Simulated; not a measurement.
Run report: CH$_{7}$BSi, frequency calculation

- system: CH$_{7}$BSi
- method: PBE/def2-SVP, RKS

The geometry was optimised with PBE/def2-SVP. Figures and captions count atoms from 1; the log counts them from 0 in places.

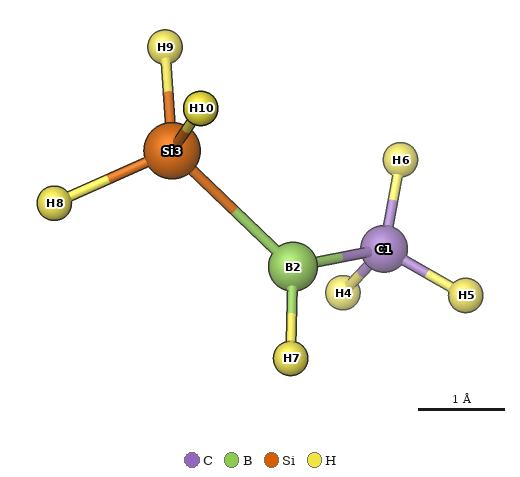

Figure 1. The structure (ball-and-stick view, seen at a tilt; atoms are numbered from 1 in the order of the input). Bond lengths as drawn: B–C 1.56 Å, B–H 1.22 Å, B–Si 2.03 Å, C–H 1.11 to 1.12 Å and H–Si 1.51 Å.

### Results in brief

- outcome: converged
- total energy: −356.216209 hartree
- basis functions: 81
- largest force: 0.002 eV/Å
- zero-point energy: 0.069945 hartree
- dipole moment: 1.38 D
- wavenumbers, lowest and highest: 56 and 3080 cm⁻¹
- hardware: 1 thread of Arm Neoverse V2, 24 GiB of memory available, shared host
- wall time: 63 s
- peak memory: 0.11 GiB

### Input
```yaml
crystal:
  periodic: [false, false, false]
  atoms:
    - {symbol: C, position_ang: [-1.094328, 0.991728, -0.579535]}
    - {symbol: B, position_ang: [0.102512, -0.000899, -0.683990]}
    - {symbol: Si, position_ang: [1.017608, -0.890739, 0.892373]}
    - {symbol: H, position_ang: [-1.971496, 0.313823, -0.756148]}
    - {symbol: H, position_ang: [-1.150195, 1.743351, -1.393287]}
    - {symbol: H, position_ang: [-1.268281, 1.466295, 0.405799]}
    - {symbol: H, position_ang: [0.508738, -0.309183, -1.795448]}
    - {symbol: H, position_ang: [1.177355, -2.378896, 0.693509]}
    - {symbol: H, position_ang: [0.345263, -0.667041, 2.225066]}
    - {symbol: H, position_ang: [2.415725, -0.319739, 0.994661]}
basis:
  gaussian:
    orbitals: def2-SVP
hamiltonian:
  xc: pbe
phonons:
  temperatures: {t_min: 298.15, t_max: 298.15, t_step: 1}
```

Run as:
```bash
dft run job.yaml --threads 1 --pin off --max-ram 3480MiB --events-out events.jsonl --progress --plain --runs-dir runs
```

### Log
```
Functional definition: PBE
  name "PBE"
  parameter kappa = 0.804
  parameter beta = 0.06672455060314922
  exchange = pbe_x(kappa = kappa, mu = beta*pi^2/3)
  correlation = pbe_c(beta = beta)
914 factors; their error is unknown
mean field evaluation 1: about -9686.6701 eV, gradient 4.9e1 eV
mean field evaluation 2: about -9679.4857 eV, gradient 6.8e1 eV
mean field evaluation 4: about -9693.1720 eV, gradient 1.9e0 eV
mean field evaluation 8: about -9693.1875 eV, gradient 3.1e-2 eV
mean field evaluation 16: about -9693.1368 eV, gradient 3.3e-5 eV
mean field -9693.13680554 eV, -356.2162073594 hartree, gradient 3.3e-5 eV, S^2 0.000000; 0 other end points of the search recorded, 0 dependent functions left out
the calculation of the forces begins
reference -9693.13684120 eV, -356.2162086701 hartree; 16, 16 occupied and 65, 65 virtual orbitals, 914 factors
these checks for a lower state are left out or cut short: stability, starts, cluster_reference, orbital_swaps, neighbouring_geometries, increment
914 factors; their error is unknown
mean field -9693.13668537 eV, -356.2162029433 hartree, gradient 1.8e-6 eV, S^2 0.000000; 0 other end points of the search recorded, 0 dependent functions left out
[... from here on the field's lines of each further geometry are left out, up to the last ...]
the calculation of the forces begins
reference -9693.13683608 eV, -356.2162084817 hartree; 16, 16 occupied and 65, 65 virtual orbitals, 914 factors
these checks for a lower state are left out or cut short: stability, starts, cluster_reference, orbital_swaps, neighbouring_geometries, increment
914 factors; their error is unknown
mean field -9693.13680018 eV, -356.2162071624 hartree, gradient 2.2e-6 eV, S^2 0.000000; 0 other end points of the search recorded, 0 dependent functions left out
the calculation of the forces begins
reference -9693.13683584 eV, -356.2162084731 hartree; 16, 16 occupied and 65, 65 virtual orbitals, 914 factors
Total energy: -9693.13684120 eV, -356.2162086701 hartree
Atom 0 at    -1.094328     0.991728    -0.579535 Å, force    -0.001259    -0.001090     0.000840 eV/Å
Atom 1 at     0.102512    -0.000899    -0.683990 Å, force     0.000584     0.000185     0.000026 eV/Å
Atom 2 at     1.017608    -0.890739     0.892373 Å, force     0.000360    -0.000405    -0.000046 eV/Å
Atom 3 at    -1.971496     0.313823    -0.756148 Å, force     0.000185     0.000859    -0.000016 eV/Å
Atom 4 at    -1.150195     1.743351    -1.393287 Å, force     0.000135     0.000007    -0.000304 eV/Å
Atom 5 at    -1.268281     1.466295     0.405799 Å, force     0.000168     0.000241    -0.000142 eV/Å
Atom 6 at     0.508738    -0.309183    -1.795448 Å, force     0.000218    -0.000192    -0.000133 eV/Å
Atom 7 at     1.177355    -2.378896     0.693509 Å, force    -0.000083     0.000029    -0.000110 eV/Å
Atom 8 at     0.345263    -0.667041     2.225066 Å, force    -0.000144     0.000176    -0.000162 eV/Å
Atom 9 at     2.415725    -0.319739     0.994661 Å, force    -0.000163     0.000190     0.000048 eV/Å
Dipole moment:    -0.227018     0.140051    -0.107968 e Å
Vibrations: 56.34 129.30 210.25 403.27 492.89 507.21 608.66 807.82 817.53 844.83 894.88 916.63 1005.60 1099.80 1243.21 1338.18 1394.77 2122.20 2140.07 2146.88 2514.85 2909.00 3018.32 3079.86 cm⁻¹, zero-point energy 1.903303 eV
```

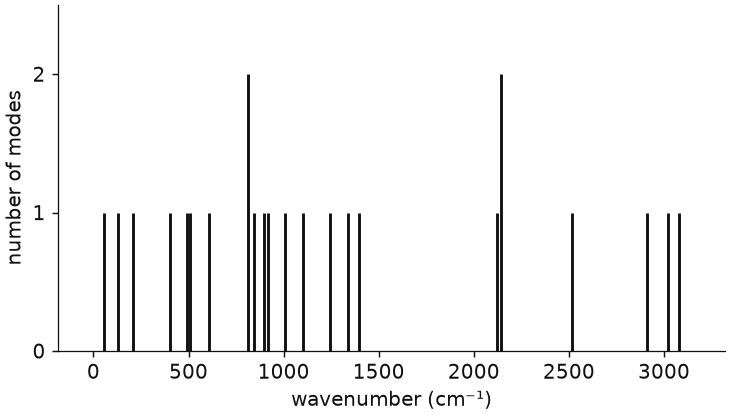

Figure 2. Harmonic vibrational wavenumbers from the force constants; neighbouring modes closer than 14 cm⁻¹ are counted in one stick. 24 modes from 56 to 3080 cm⁻¹, none imaginary.
